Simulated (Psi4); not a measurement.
**SrF (SMILES [F][Sr]) at UMP3/def2-TZVPP (Cholesky decomposition, core potential)**

What is the vertical doublet–quartet gap of SrF at UMP3/def2-TZVPP (Cholesky decomposition, core potential)? 

Program for the calculation: Psi4 1.11.

3 further runs of the same task are left out: 1 that didn't finish, 2 set aside as unsound or not needed.

### 1 The structure to begin with

SrF: 2 atoms, total charge 0, spin state doublet. SMILES: `[F][Sr]`. Geometry: a GFN2-xTB relaxation, a rough one for these elements and not checked as a minimum.

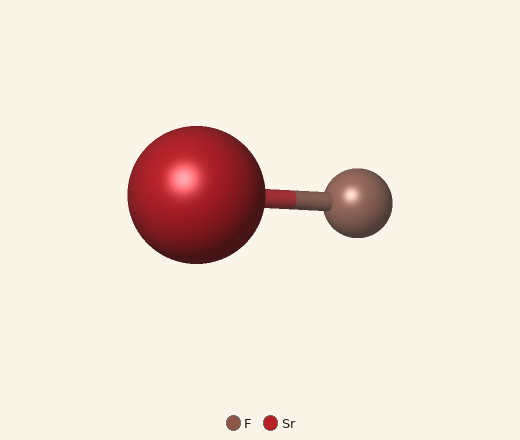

Viewed from a chosen angle; fluorine brown, strontium red.

### 2 A single-point energy at UMP3/def2-TZVPP (Cholesky decomposition, core potential)

File fsr.json:

```json
{
 "schema_name": "qcschema_input",
 "schema_version": 1,
 "molecule": {
  "schema_name": "qcschema_molecule",
  "schema_version": 2,
  "symbols": ["F", "Sr"],
  "geometry": [0.0, 0.0, 0.0, 0.0, 0.0, 3.67177565],
  "molecular_charge": 0,
  "molecular_multiplicity": 2
 },
 "driver": "energy",
 "model": {
  "method": "mp3",
  "basis": "def2-TZVPP"
 },
 "keywords": {
  "reference": "uhf",
  "scf_type": "cd",
  "num_frozen_docc": 1,
  "mp_type": "conv"
 }
}
```

Run with:

```console
psi4 --qcschema fsr.json -n 1 --memory 1600MB
```

stdout:

```text
[...]
    !!!  WARNING: ECP capability is in beta. Please check occupations closely.  !!!
[...]
  Running in c2v symmetry.
[...]
  Nuclear repulsion =   24.511301500678563
[...]
  Multiplicity = 2
[...]
  Nalpha       = 10
  Nbeta        = 9
[...]
    Number of basis functions: 71
[...]
   @UHF iter   1:  -129.78843686215882   -3.33195e-01   1.30988e-02 ADIIS/DIIS
[...]
   @UHF iter  13:  -129.89827374821320   -2.72848e-12   8.92504e-09 DIIS
[...]
   @S^2 Observed:                7.504069798E-01
[...]
    Orbital Energies [Eh]
    ---------------------
    Alpha Occupied:
       1A1   -26.173407     2A1    -1.928013     3A1    -1.472245
       1B1    -1.072739     1B2    -1.072739     4A1    -1.056057
       2B1    -0.547423     2B2    -0.547423     5A1    -0.540839
       6A1    -0.184637
    Alpha Virtual:
       3B2     0.012973     3B1     0.012973     7A1     0.036384
       1A2     0.073623     8A1     0.073642     4B1     0.102919
       4B2     0.102919     9A1     0.105504    10A1     0.120527
       5B2     0.176359     5B1     0.176359    11A1     0.201038
       2A2     0.201039    12A1     0.202255     6B1     0.236913
[...]
  @UHF Final Energy:  -129.89827374821320
   => Energetics <=
    Nuclear Repulsion Energy =             24.5113015006785631
    One-Electron Energy =                -239.8263756980260837
    Two-Electron Energy =                  85.4168004491343282
    Total Energy =                       -129.8982737482131711
  UHF NO Occupations:
  HONO-2 :    2 B1 1.9999398
  HONO-1 :    2 B2 1.9999398
[...]
 Multipole Moments:
 ------------------------------------------------------------------------------------
     Multipole            Electronic (a.u.)      Nuclear  (a.u.)        Total (a.u.)
 ------------------------------------------------------------------------------------
 L = 1.  Multiply by 2.5417464519 to convert [e a0] to [Debye]
 Dipole X            :          0.0000000            0.0000000            0.0000000
 Dipole Y            :          0.0000000            0.0000000            0.0000000
 Dipole Z            :         21.5250560          -20.6479470            0.8771090
 Magnitude           :                                                    0.8771090
[...]
	SCS-MP2 Total Energy (a.u.)        :  -130.34185618249552
	SOS-MP2 Total Energy (a.u.)        :  -130.33366713583732
[...]
	SOS-PI-MP2 Total Energy (a.u.)     :  -130.36715893488534
[...]
	MP2 Total Energy (a.u.)            :  -130.35823427581195
[...]
	SCS-MP3 Total Energy (a.u.)        :  -130.34308696797694
[...]
	MP3 Total Energy (a.u.)            :  -130.36315741773768
[...]
```

The result, in JSON:

```text
{
 "driver": "energy",
 "model": {
  "method": "mp3",
  "basis": "def2-TZVPP"
 },
 "success": true,
 "return_result": -130.36315741773768,
 "properties": {
  "calcinfo_nbasis": 71,
  "calcinfo_nmo": 71,
  "calcinfo_nalpha": 10,
  "calcinfo_nbeta": 9,
  "calcinfo_natom": 2,
  "nuclear_repulsion_energy": 24.511301500678563,
  "return_energy": -130.36315741773768,
  "scf_one_electron_energy": -239.82637569802608,
  "scf_two_electron_energy": 85.41680044913433,
  "scf_dipole_moment": [0.0, 0.0, 0.8771090475494105],
  "scf_total_energy": -129.8982737482132,
  "scf_iterations": 13,
  "mp2_same_spin_correlation_energy": -0.12504253711865965,
  "mp2_opposite_spin_correlation_energy": -0.33491799048009974,
  "mp2_singles_energy": 0.0,
  "mp2_doubles_energy": -0.4599605275987594,
  "mp2_correlation_energy": -0.45996052759875283,
  "mp2_total_energy": -130.35823427581195
 }
}
```

Wall time 5.1 s (1 thread of Intel Xeon Platinum 8375C at 2.90GHz (Ice Lake), shared host); peak memory 0.26 GiB.

### 3 The quartet

File fsr.xyz:

```xyz
2
FSr
F      0.000000     0.000000     0.000000
Sr     0.000000     0.000000     1.943020
```

File job.py:

```python
import psi4

psi4.set_memory(1600000000)
psi4.set_num_threads(1)
psi4.core.set_output_file('run.log', False)

with open('fsr.xyz') as f:
    atoms = ''.join(f.readlines()[2:])
molecule = psi4.geometry('0 4\n' + atoms + '')

options = {'basis': 'def2-TZVPP', 'reference': 'uhf', 'scf_type': 'cd', 'num_frozen_docc': 1, 'mp_type': 'conv'}
psi4.set_options(options)

energy_value = psi4.energy('mp3', molecule=molecule)
print('E =', round(energy_value, 9))
```

Run with:

```console
python job.py
```

run.log:

```text
[...]
    !!!  WARNING: ECP capability is in beta. Please check occupations closely.  !!!
[...]
  Running in c2v symmetry.
[...]
  Nuclear repulsion =   24.511301458708616
[...]
  Multiplicity = 4
[...]
  Nalpha       = 11
  Nbeta        = 8
[...]
    Number of basis functions: 71
[...]
   @UHF iter   1:  -129.57497599073687   -1.19786e-01   6.30968e-03 DIIS/ADIIS
[...]
   @UHF iter  15:  -129.64378233002904   -9.29390e-12   8.33414e-09 DIIS
[...]
   @S^2 Observed:                3.754912729E+00
[...]
    Orbital Energies [Eh]
    ---------------------
    Alpha Occupied:
       1A1   -26.571704     2A1    -2.018340     3A1    -1.853477
       4A1    -1.208309     1B2    -1.142573     1B1    -1.140337
       5A1    -0.955581     2B2    -0.902251     2B1    -0.901711
       6A1    -0.231725     3B1    -0.141650
    Alpha Virtual:
       3B2     0.004556     7A1     0.015079     1A2     0.047424
       8A1     0.049023     4B1     0.061985     9A1     0.066186
       4B2     0.069670    10A1     0.102635     5B1     0.149798
       5B2     0.157460    11A1     0.165028     6B2     0.170035
      12A1     0.175949     2A2     0.175961     6B1     0.178173
[...]
  @UHF Final Energy:  -129.64378233002904
   => Energetics <=
    Nuclear Repulsion Energy =             24.5113014587086155
    One-Electron Energy =                -235.9714918803921080
    Two-Electron Energy =                  81.8164080916544521
    Total Energy =                       -129.6437823300290120
  UHF NO Occupations:
  HONO-2 :    5 A1 1.0000000
  HONO-1 :    6 A1 1.0000000
[...]
 Multipole Moments:
 ------------------------------------------------------------------------------------
     Multipole            Electronic (a.u.)      Nuclear  (a.u.)        Total (a.u.)
 ------------------------------------------------------------------------------------
 L = 1.  Multiply by 2.5417464519 to convert [e a0] to [Debye]
 Dipole X            :          0.0000000            0.0000000            0.0000000
 Dipole Y            :          0.0000000            0.0000000            0.0000000
 Dipole Z            :         19.5741140          -20.6479470           -1.0738330
 Magnitude           :                                                    1.0738330
[...]
	SCS-MP2 Total Energy (a.u.)        :  -130.01946593002785
	SOS-MP2 Total Energy (a.u.)        :  -130.01377144597242
[...]
	SOS-PI-MP2 Total Energy (a.u.)     :  -130.04223214719886
[...]
	MP2 Total Energy (a.u.)            :  -130.03085489813861
[...]
	SCS-MP3 Total Energy (a.u.)        :  -130.02524029864787
[...]
	MP3 Total Energy (a.u.)            :  -130.05395237261865
[...]
```

Standard output:

```text
E = -130.053952373
```

It took 5.4 s on 1 thread of Intel Xeon Platinum 8375C at 2.90GHz (Ice Lake), shared host; peak memory 0.26 GiB.

### 4 What came out

Level: UMP3/def2-TZVPP (Cholesky decomposition, core potential), 1 core orbital frozen.

| quantity | value |
| --- | --- |
| doublet: total energy | -130.36316 Eh |
| doublet: HOMO energy (Hartree–Fock orbitals) (highest over α and β) | -5.02 eV |
| doublet: LUMO energy (Hartree–Fock orbitals) (lowest over α and β) | 0.19 eV |
| doublet: correlation energy (1 core orbital frozen) | -464.9 mEh |
| doublet: ⟨S²⟩ of the reference determinant | 0.750 |
| quartet: total energy | -130.05395 Eh |
| quartet: HOMO energy (Hartree–Fock orbitals) (highest over α and β) | -3.85 eV |
| quartet: LUMO energy (Hartree–Fock orbitals) (lowest over α and β) | -3.24 eV |
| quartet: correlation energy (1 core orbital frozen) | -410.2 mEh |
| quartet: ⟨S²⟩ of the reference determinant | 3.755 |
| vertical energy of the quartet above the doublet | 8.414 eV |

At this shape the quartet lies 8.41 eV (812 kJ/mol) above the doublet.
